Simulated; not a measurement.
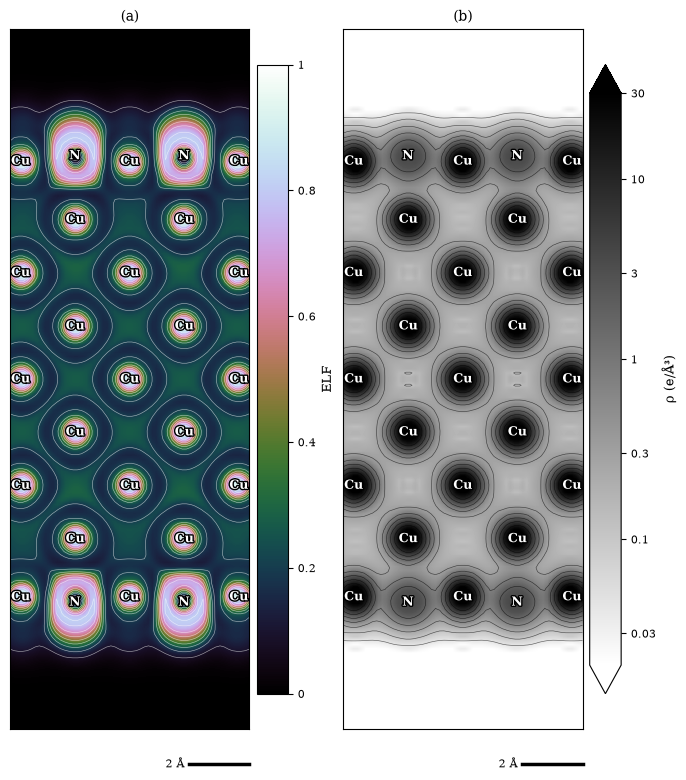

Figure. Cu9N (slab). (a) electron localisation function; (b) valence electron density on the (100) plane of the calculation cell, a cut from vacuum to vacuum.

Computed without spin polarisation.

Theory: DFT r2SCAN, scalar-relativistic, plane waves, PAW.

The density is the valence pseudo-density of a PAW calculation; it isn't the true density close to the nuclei.

Q: What do the fields say about this system?

A:
- The section cuts through Cu and N sites.
- Cu–N (1.82 Å): ρ at the midpoint is about 0.97 e/Å³; the ELF peaks at about 0.80 in the valence shell of N, 0.6 Å from its nucleus, and is about 0.30 at the midpoint.
- Cu–N (2.10 Å): the density is about 0.48 e/Å³ at the midpoint; the ELF peaks at about 0.75 in the valence shell of N, 0.7 Å from its nucleus, and is about 0.25 at the midpoint.
- The density dies away to nearly zero in the vacuum.
- The features right at Cu lie inside the PAW spheres, where the map follows smoothed inner orbitals and isn't to be read closely.

The r2SCAN relaxation behind this (20 atoms in its input) took 12 min (wall time) on 4 threads of Intel Xeon Platinum 8488C (Sapphire Rapids), with a peak memory of 5.4 GiB. The host was shared, and the program was a development build.
